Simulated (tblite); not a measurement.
## Geometry relaxation, with input and output: C6H5B2F

- system: C6H5B2F
- method: GFN2-xTB geometry optimisation, gas phase (tblite 0.8.0)

It belongs to a series of runs on one base structure; here: constitutional isomer.

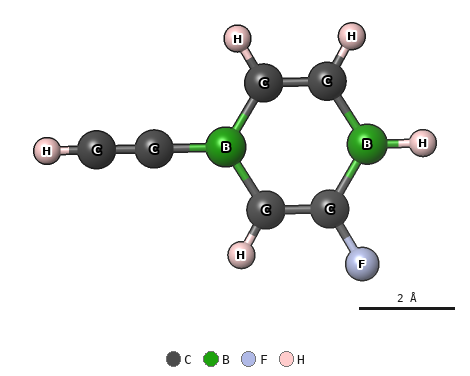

The structure as given in the input (ball-and-stick view, seen on its broad side). Bond lengths as drawn: B–C 1.52 to 1.59 Å, B–H 1.18 Å, C–C 1.22 to 1.35 Å, C–F 1.36 Å and C–H 1.05 to 1.09 Å.

### Input
```
{"job": {"kind": "relax", "xc": "GFN2-xTB", "basis": "xTB"}, "charge": 0, "multiplicity": 1}
C      3.441200     0.245800     0.799800
C      2.257600     0.162400     0.517300
B      0.781700     0.038800     0.182000
C      0.083000    -1.359200    -0.016100
C     -1.223400    -1.468300    -0.305500
B     -2.126300    -0.182000    -0.500600
C     -1.431800     1.231300    -0.315500
F     -2.171600     2.358300    -0.459800
C     -0.120800     1.325600    -0.005100
H      4.456000     0.327200     1.045400
H      0.674800    -2.268800     0.112100
H     -1.677100    -2.449000    -0.434200
H     -3.273100    -0.270300    -0.756100
H      0.329000     2.307900     0.114000
```

The first line tells a small driver script what to run in tblite; the rest is the geometry in Å.

Machine: 1 CPU thread, shared host.

Launched with:
```bash
OMP_NUM_THREADS=1 python <driver script> task.json out
```

### What the program printed
```
step      E/eV     max force
  0    -610.72661    1.546
  1    -610.72506    3.009
  2    -610.76736    0.567
  3    -610.77875    0.416
  4    -610.79343    0.375
  5    -610.79872    0.139
  6    -610.79962    0.079
  7    -610.80034    0.061
  8    -610.80069    0.063
  9    -610.80114    0.052
 10    -610.80149    0.047
 11    -610.80165    0.026
 12    -610.80172    0.021
 13    -610.80176    0.020
 14    -610.80180    0.014
 15    -610.80182    0.009
```

### Trajectory as extended XYZ (Å, eV, eV/Å), 16 frames, from step=0 to step=15
```
14
Properties=species:S:1:pos:R:3:forces:R:3 step=0 energy=-610.72661
C     3.4412    0.2458    0.7998   -1.5030  -0.0940  -0.3500
C     2.2576    0.1624    0.5173    0.7320   0.0310   0.2110
B     0.7817    0.0388    0.1820   -0.3130   0.2860  -0.1500
C     0.0830   -1.3592   -0.0161    0.3960  -0.0710   0.2010
C    -1.2234   -1.4683   -0.3055   -0.4920   0.7500  -0.2020
B    -2.1263   -0.1820   -0.5006    0.2430  -0.0170   0.1150
C    -1.4318    1.2313   -0.3155    0.4450  -1.0320   0.1130
F    -2.1716    2.3583   -0.4598    0.0500   0.0440  -0.0080
C    -0.1208    1.3256   -0.0051    0.1300  -0.1410   0.0110
H     4.4560    0.3272    1.0454    0.1710   0.0100   0.0280
H     0.6748   -2.2688    0.1121   -0.1000   0.1340  -0.0540
H    -1.6771   -2.4490   -0.4342    0.1300   0.0590   0.0580
H    -3.2731   -0.2703   -0.7561    0.2270   0.0490   0.0350
H     0.3290    2.3079    0.1140   -0.1170  -0.0080  -0.0090
14
Properties=species:S:1:pos:R:3:forces:R:3 step=1 energy=-610.72506
C     3.4198    0.2444    0.7948    2.7230   0.2140   0.6600
C     2.2680    0.1629    0.5203   -2.9270  -0.2070  -0.6640
B     0.7772    0.0429    0.1799    0.1250   0.1220  -0.0340
C     0.0887   -1.3602   -0.0132   -0.3280   0.1600   0.0150
C    -1.2305   -1.4576   -0.3084    0.2450   0.2900  -0.0200
B    -2.1228   -0.1823   -0.4990    0.0240  -0.0190   0.0510
C    -1.4254    1.2165   -0.3139    0.1350  -0.3480   0.0510
F    -2.1708    2.3589   -0.4599    0.2570  -0.3250   0.0350
C    -0.1189    1.3235   -0.0049    0.1900  -0.0710   0.0260
H     4.4584    0.3273    1.0458   -0.6460  -0.0600  -0.1680
H     0.6734   -2.2669    0.1113   -0.0290  -0.0040  -0.0300
H    -1.6753   -2.4481   -0.4334    0.1390   0.2080   0.0560
H    -3.2698   -0.2696   -0.7556    0.2280   0.0620   0.0390
H     0.3274    2.3078    0.1139   -0.1370  -0.0220  -0.0160
14
Properties=species:S:1:pos:R:3:forces:R:3 step=2 energy=-610.76736
C     3.4286    0.2453    0.7970   -0.2770  -0.0040  -0.0570
C     2.2527    0.1617    0.5171   -0.0310   0.0120   0.0170
B     0.7760    0.0456    0.1786   -0.0150  -0.0140  -0.0520
C     0.0890   -1.3596   -0.0118   -0.4530   0.2310  -0.0350
C    -1.2320   -1.4507   -0.3098    0.4010   0.0040   0.0310
B    -2.1210   -0.1825   -0.4978   -0.0600  -0.0180   0.0210
C    -1.4215    1.2073   -0.3128    0.0340  -0.0090   0.0320
F    -2.1687    2.3570   -0.4597    0.3270  -0.4610   0.0510
C    -0.1167    1.3221   -0.0046    0.1460  -0.0280   0.0170
H     4.4551    0.3269    1.0448   -0.2550  -0.0290  -0.0720
H     0.6725   -2.2660    0.1108   -0.0250  -0.0220  -0.0230
H    -1.6735   -2.4463   -0.4326    0.1450   0.2870   0.0530
H    -3.2668   -0.2688   -0.7551    0.1980   0.0650   0.0350
H     0.3256    2.3076    0.1137   -0.1350  -0.0140  -0.0180
14
Properties=species:S:1:pos:R:3:forces:R:3 step=3 energy=-610.77875
C     3.4259    0.2454    0.7965   -0.4060  -0.0160  -0.0880
C     2.2492    0.1616    0.5168    0.1080   0.0110   0.0440
B     0.7754    0.0461    0.1776   -0.0390  -0.0150  -0.0430
C     0.0826   -1.3561   -0.0119    0.1980   0.0820   0.0890
C    -1.2267   -1.4488   -0.3098   -0.1650   0.0120  -0.0770
B    -2.1214   -0.1829   -0.4972    0.0550  -0.0280   0.0380
C    -1.4200    1.2048   -0.3120    0.1310  -0.0800   0.0490
F    -2.1635    2.3498   -0.4589    0.2270  -0.3120   0.0340
C    -0.1141    1.3213   -0.0043    0.0540  -0.0510  -0.0040
H     4.4508    0.3264    1.0435   -0.1900  -0.0230  -0.0550
H     0.6719   -2.2661    0.1103   -0.1110   0.1160  -0.0340
H    -1.6709   -2.4417   -0.4317    0.1300   0.2260   0.0430
H    -3.2631   -0.2677   -0.7544    0.1110   0.0520   0.0180
H     0.3233    2.3073    0.1134   -0.1030   0.0270  -0.0130
14
Properties=species:S:1:pos:R:3:forces:R:3 step=4 energy=-610.79343
C     3.4172    0.2454    0.7949   -0.3660  -0.0170  -0.0810
C     2.2414    0.1612    0.5161    0.1640   0.0090   0.0440
B     0.7732    0.0476    0.1748   -0.0030  -0.0400  -0.0020
C     0.0806   -1.3503   -0.0093    0.2870  -0.0330   0.0580
C    -1.2256   -1.4433   -0.3122   -0.1440   0.0440  -0.0280
B    -2.1198   -0.1839   -0.4952    0.1240  -0.0200   0.0320
C    -1.4136    1.1959   -0.3096    0.1580  -0.0970   0.0460
F    -2.1518    2.3343   -0.4572    0.0530  -0.0670   0.0060
C    -0.1090    1.3187   -0.0040    0.0140  -0.0230  -0.0090
H     4.4404    0.3253    1.0405   -0.1120  -0.0140  -0.0330
H     0.6683   -2.2631    0.1087   -0.1150   0.1460  -0.0200
H    -1.6644   -2.4308   -0.4293    0.0280   0.0070   0.0020
H    -3.2553   -0.2649   -0.7531   -0.0330   0.0430  -0.0090
H     0.3176    2.3076    0.1127   -0.0540   0.0620  -0.0070
14
Properties=species:S:1:pos:R:3:forces:R:3 step=5 energy=-610.79872
C     3.4088    0.2454    0.7933   -0.0960  -0.0010  -0.0180
C     2.2356    0.1609    0.5155    0.0120  -0.0060   0.0000
B     0.7721    0.0481    0.1731    0.0250  -0.0500   0.0250
C     0.0819   -1.3470   -0.0072    0.1380  -0.0110  -0.0050
C    -1.2249   -1.4379   -0.3136   -0.0110  -0.0610   0.0270
B    -2.1164   -0.1849   -0.4933    0.0550  -0.0050   0.0030
C    -1.4065    1.1875   -0.3072    0.0450  -0.0020   0.0140
F    -2.1437    2.3237   -0.4561   -0.0230   0.0330  -0.0040
C    -0.1051    1.3167   -0.0038    0.0720   0.0240   0.0110
H     4.4313    0.3242    1.0379   -0.0760  -0.0090  -0.0220
H     0.6643   -2.2590    0.1075   -0.0430   0.0570   0.0040
H    -1.6600   -2.4245   -0.4278   -0.0140  -0.0740  -0.0170
H    -3.2509   -0.2624   -0.7524   -0.0590   0.0420  -0.0110
H     0.3130    2.3088    0.1122   -0.0230   0.0620  -0.0060
14
Properties=species:S:1:pos:R:3:forces:R:3 step=6 energy=-610.79962
C     3.4066    0.2455    0.7929   -0.0180   0.0030   0.0000
C     2.2344    0.1607    0.5153   -0.0390  -0.0140  -0.0120
B     0.7724    0.0474    0.1733    0.0100  -0.0170   0.0200
C     0.0835   -1.3465   -0.0071    0.0260  -0.0030  -0.0260
C    -1.2243   -1.4382   -0.3133    0.0350  -0.0490   0.0340
B    -2.1152   -0.1851   -0.4931    0.0200  -0.0120  -0.0040
C    -1.4050    1.1864   -0.3066    0.0550   0.0170   0.0140
F    -2.1427    2.3224   -0.4560   -0.0210   0.0330  -0.0030
C    -0.1032    1.3168   -0.0036    0.0270   0.0160   0.0030
H     4.4286    0.3239    1.0371   -0.0510  -0.0060  -0.0160
H     0.6632   -2.2577    0.1073    0.0010   0.0050   0.0120
H    -1.6595   -2.4246   -0.4279   -0.0100  -0.0770  -0.0150
H    -3.2511   -0.2613   -0.7525   -0.0280   0.0420  -0.0040
H     0.3118    2.3099    0.1120   -0.0080   0.0620  -0.0040
14
Properties=species:S:1:pos:R:3:forces:R:3 step=7 energy=-610.80034
C     3.4043    0.2455    0.7925    0.0260   0.0040   0.0090
C     2.2329    0.1603    0.5149   -0.0560  -0.0180  -0.0130
B     0.7728    0.0464    0.1738   -0.0240   0.0210   0.0040
C     0.0853   -1.3462   -0.0077   -0.0450  -0.0050  -0.0280
C    -1.2232   -1.4397   -0.3122    0.0130  -0.0360   0.0170
B    -2.1140   -0.1856   -0.4929   -0.0020  -0.0100  -0.0040
C    -1.4024    1.1862   -0.3059   -0.0170   0.0150  -0.0050
F    -2.1424    2.3222   -0.4560    0.0040   0.0070   0.0030
C    -0.1014    1.3173   -0.0034    0.0410   0.0380   0.0110
H     4.4255    0.3235    1.0362   -0.0130  -0.0020  -0.0070
H     0.6624   -2.2567    0.1076    0.0440  -0.0390   0.0150
H    -1.6594   -2.4265   -0.4282    0.0110  -0.0510  -0.0050
H    -3.2518   -0.2595   -0.7526    0.0180   0.0400   0.0050
H     0.3109    2.3123    0.1117    0.0000   0.0350  -0.0030
14
Properties=species:S:1:pos:R:3:forces:R:3 step=8 energy=-610.80069
C     3.4033    0.2456    0.7924    0.0150   0.0020   0.0060
C     2.2319    0.1598    0.5147   -0.0330  -0.0170  -0.0050
B     0.7725    0.0463    0.1742   -0.0350   0.0290  -0.0050
C     0.0858   -1.3463   -0.0084   -0.0580  -0.0170  -0.0180
C    -1.2228   -1.4412   -0.3115   -0.0040  -0.0220   0.0020
B    -2.1133   -0.1860   -0.4930   -0.0050  -0.0090  -0.0010
C    -1.4018    1.1865   -0.3057    0.0150   0.0130   0.0010
F    -2.1424    2.3225   -0.4559    0.0140  -0.0060   0.0050
C    -0.0999    1.3182   -0.0031   -0.0260   0.0280  -0.0020
H     4.4240    0.3233    1.0357    0.0050   0.0010  -0.0020
H     0.6628   -2.2568    0.1079    0.0490  -0.0370   0.0120
H    -1.6593   -2.4284   -0.4285    0.0200  -0.0330   0.0020
H    -3.2520   -0.2580   -0.7526    0.0360   0.0360   0.0080
H     0.3105    2.3140    0.1116    0.0090   0.0310  -0.0010
14
Properties=species:S:1:pos:R:3:forces:R:3 step=9 energy=-610.80114
C     3.4017    0.2457    0.7923   -0.0090  -0.0020  -0.0010
C     2.2303    0.1588    0.5144    0.0020  -0.0120   0.0060
B     0.7715    0.0466    0.1746   -0.0430   0.0230  -0.0160
C     0.0859   -1.3469   -0.0095   -0.0360  -0.0280   0.0040
C    -1.2228   -1.4436   -0.3106   -0.0330  -0.0050  -0.0190
B    -2.1124   -0.1866   -0.4930    0.0060   0.0000   0.0080
C    -1.4002    1.1871   -0.3054   -0.0140  -0.0030  -0.0060
F    -2.1421    2.3227   -0.4558    0.0200  -0.0190   0.0050
C    -0.0987    1.3200   -0.0028   -0.0310   0.0280  -0.0010
H     4.4221    0.3231    1.0350    0.0200   0.0020   0.0020
H     0.6641   -2.2574    0.1086    0.0380  -0.0130   0.0030
H    -1.6586   -2.4316   -0.4289    0.0250  -0.0110   0.0080
H    -3.2516   -0.2553   -0.7525    0.0430   0.0290   0.0080
H     0.3102    2.3169    0.1114    0.0120   0.0110  -0.0010
14
Properties=species:S:1:pos:R:3:forces:R:3 step=10 energy=-610.80149
C     3.4002    0.2457    0.7921   -0.0210  -0.0050  -0.0050
C     2.2288    0.1578    0.5142    0.0180  -0.0060   0.0120
B     0.7698    0.0473    0.1746   -0.0270   0.0020  -0.0170
C     0.0854   -1.3480   -0.0104   -0.0090  -0.0220   0.0200
C    -1.2234   -1.4456   -0.3102   -0.0310   0.0000  -0.0270
B    -2.1115   -0.1871   -0.4928    0.0140   0.0050   0.0110
C    -1.3994    1.1873   -0.3052   -0.0030  -0.0060  -0.0020
F    -2.1415    2.3225   -0.4555    0.0080  -0.0160   0.0010
C    -0.0979    1.3221   -0.0025   -0.0460   0.0090  -0.0060
H     4.4208    0.3230    1.0344    0.0180   0.0020   0.0010
H     0.6659   -2.2581    0.1092    0.0160   0.0140  -0.0050
H    -1.6576   -2.4345   -0.4290    0.0170   0.0000   0.0100
H    -3.2505   -0.2524   -0.7522    0.0330   0.0210   0.0050
H     0.3102    2.3196    0.1111    0.0120   0.0010   0.0000
14
Properties=species:S:1:pos:R:3:forces:R:3 step=11 energy=-610.80165
C     3.3993    0.2457    0.7920   -0.0140  -0.0050  -0.0040
C     2.2279    0.1571    0.5142    0.0120  -0.0020   0.0100
B     0.7684    0.0477    0.1742   -0.0070  -0.0100  -0.0110
C     0.0847   -1.3488   -0.0105    0.0040  -0.0050   0.0220
C    -1.2240   -1.4466   -0.3105   -0.0110   0.0000  -0.0210
B    -2.1107   -0.1873   -0.4925    0.0150   0.0040   0.0100
C    -1.3990    1.1872   -0.3052   -0.0100  -0.0040  -0.0020
F    -2.1409    2.3220   -0.4554   -0.0090  -0.0060  -0.0030
C    -0.0981    1.3233   -0.0024   -0.0170  -0.0020  -0.0010
H     4.4203    0.3229    1.0341    0.0060   0.0010  -0.0010
H     0.6671   -2.2582    0.1095    0.0020   0.0250  -0.0080
H    -1.6567   -2.4360   -0.4289    0.0050  -0.0010   0.0070
H    -3.2492   -0.2505   -0.7519    0.0170   0.0160   0.0020
H     0.3103    2.3210    0.1110    0.0070  -0.0090  -0.0010
14
Properties=species:S:1:pos:R:3:forces:R:3 step=12 energy=-610.80172
C     3.3990    0.2456    0.7920   -0.0030  -0.0040  -0.0010
C     2.2275    0.1568    0.5143    0.0000  -0.0020   0.0050
B     0.7678    0.0477    0.1739    0.0040  -0.0100  -0.0040
C     0.0844   -1.3491   -0.0101    0.0040   0.0060   0.0150
C    -1.2243   -1.4469   -0.3109    0.0050  -0.0030  -0.0110
B    -2.1102   -0.1873   -0.4922    0.0090   0.0010   0.0050
C    -1.3992    1.1871   -0.3052   -0.0040   0.0020   0.0010
F    -2.1409    2.3217   -0.4554   -0.0180   0.0000  -0.0050
C    -0.0985    1.3237   -0.0024   -0.0030  -0.0080   0.0000
H     4.4202    0.3229    1.0339   -0.0030   0.0000  -0.0020
H     0.6676   -2.2579    0.1094    0.0000   0.0200  -0.0060
H    -1.6563   -2.4364   -0.4287   -0.0020  -0.0040   0.0030
H    -3.2483   -0.2495   -0.7518    0.0070   0.0130   0.0000
H     0.3104    2.3212    0.1110    0.0040  -0.0110  -0.0010
14
Properties=species:S:1:pos:R:3:forces:R:3 step=13 energy=-610.80176
C     3.3988    0.2455    0.7919    0.0050  -0.0040   0.0010
C     2.2273    0.1566    0.5145   -0.0080  -0.0020   0.0010
B     0.7676    0.0476    0.1736    0.0080  -0.0030   0.0020
C     0.0841   -1.3492   -0.0096    0.0000   0.0110   0.0050
C    -1.2244   -1.4471   -0.3114    0.0120  -0.0040  -0.0010
B    -2.1098   -0.1873   -0.4919    0.0030  -0.0010   0.0010
C    -1.3993    1.1870   -0.3052   -0.0020   0.0050   0.0020
F    -2.1412    2.3215   -0.4555   -0.0190   0.0020  -0.0050
C    -0.0988    1.3237   -0.0024    0.0080  -0.0080   0.0000
H     4.4202    0.3229    1.0338   -0.0070  -0.0010  -0.0030
H     0.6680   -2.2573    0.1092    0.0020   0.0100  -0.0020
H    -1.6561   -2.4367   -0.4285   -0.0040  -0.0050   0.0000
H    -3.2477   -0.2487   -0.7517    0.0000   0.0100   0.0000
H     0.3106    2.3211    0.1109    0.0020  -0.0120  -0.0010
14
Properties=species:S:1:pos:R:3:forces:R:3 step=14 energy=-610.80180
C     3.3986    0.2453    0.7919    0.0070  -0.0030   0.0010
C     2.2271    0.1564    0.5147   -0.0090  -0.0020  -0.0010
B     0.7675    0.0474    0.1734    0.0060   0.0040   0.0060
C     0.0840   -1.3490   -0.0091   -0.0010   0.0100  -0.0030
C    -1.2242   -1.4473   -0.3119    0.0110  -0.0020   0.0050
B    -2.1094   -0.1873   -0.4917   -0.0030  -0.0020  -0.0030
C    -1.3995    1.1872   -0.3052    0.0010   0.0050   0.0030
F    -2.1419    2.3213   -0.4556   -0.0140  -0.0010  -0.0030
C    -0.0989    1.3236   -0.0024    0.0090  -0.0050  -0.0010
H     4.4200    0.3228    1.0337   -0.0070  -0.0010  -0.0030
H     0.6683   -2.2566    0.1091    0.0050   0.0010   0.0010
H    -1.6560   -2.4371   -0.4283   -0.0030  -0.0030  -0.0020
H    -3.2472   -0.2479   -0.7517   -0.0040   0.0070  -0.0010
H     0.3108    2.3208    0.1109    0.0020  -0.0090  -0.0010
14
Properties=species:S:1:pos:R:3:forces:R:3 step=15 energy=-610.80182
C     3.3985    0.2451    0.7918    0.0030  -0.0030   0.0010
C     2.2270    0.1563    0.5148   -0.0040  -0.0010   0.0000
B     0.7675    0.0473    0.1734    0.0010   0.0060   0.0070
C     0.0840   -1.3488   -0.0088    0.0000   0.0040  -0.0060
C    -1.2240   -1.4476   -0.3120    0.0040   0.0010   0.0070
B    -2.1091   -0.1873   -0.4916   -0.0040  -0.0010  -0.0040
C    -1.3995    1.1873   -0.3051    0.0000   0.0010   0.0020
F    -2.1425    2.3213   -0.4558   -0.0070  -0.0050  -0.0020
C    -0.0989    1.3235   -0.0024    0.0040  -0.0010  -0.0020
H     4.4198    0.3228    1.0335   -0.0030  -0.0010  -0.0020
H     0.6686   -2.2562    0.1090    0.0060  -0.0020   0.0030
H    -1.6560   -2.4374   -0.4283    0.0000   0.0010  -0.0030
H    -3.2469   -0.2471   -0.7516   -0.0050   0.0050  -0.0010
H     0.3110    2.3205    0.1108    0.0040  -0.0050   0.0000
```

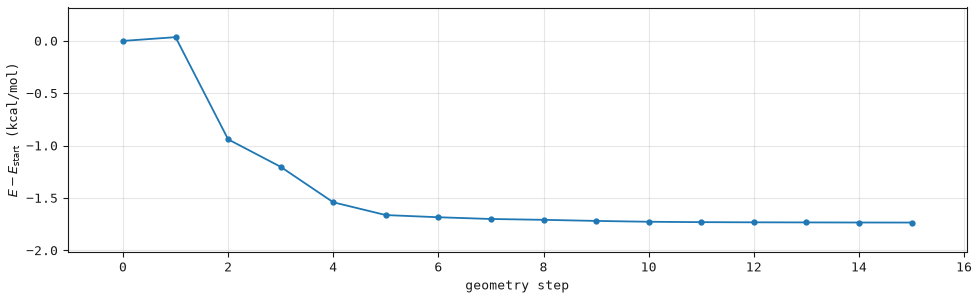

Progress of the relaxation, step by step (steps are counted from 0).

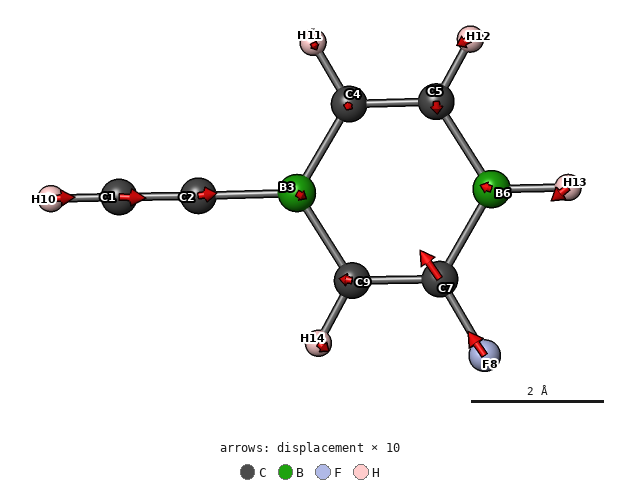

The starting structure with the displacements as red arrows, magnified 10 times (ball-and-stick view, seen on its broad side). The two geometries are laid on each other by the best rigid fit. Over 15 geometry steps the energy falls by 1.73 kcal/mol. The largest force component goes from 1.5 to 0.007 eV/Å. The atom that moves furthest after the best rigid fit is C7 (0.056 Å). By element the largest moves are C 0.056 Å, F 0.047 Å, H 0.038 Å, B 0.020 Å. Among the contacts that change: B3–C9 1.583 → 1.552 Å, B6–C7 1.586 → 1.558 Å, C2–B3 1.519 → 1.503 Å, C1–C2 1.220 → 1.207 Å. Among the angles that change: B3–C9–H14 119.1° → 122.2°, B6–C7–C9 120.9° → 123.9°, B3–C9–C7 121.6° → 118.9°. (Atoms are counted from 1 in the order of the input.)

### Key numbers

- outcome: converged
- total energy: −610.8018 eV
- peak memory: 0.17 GiB

The GFN2-xTB geometry optimisation behind this (14 atoms in its input) took 0.1 s of wall time on one thread of Arm Neoverse V1. The machine was shared, so the time is rough.
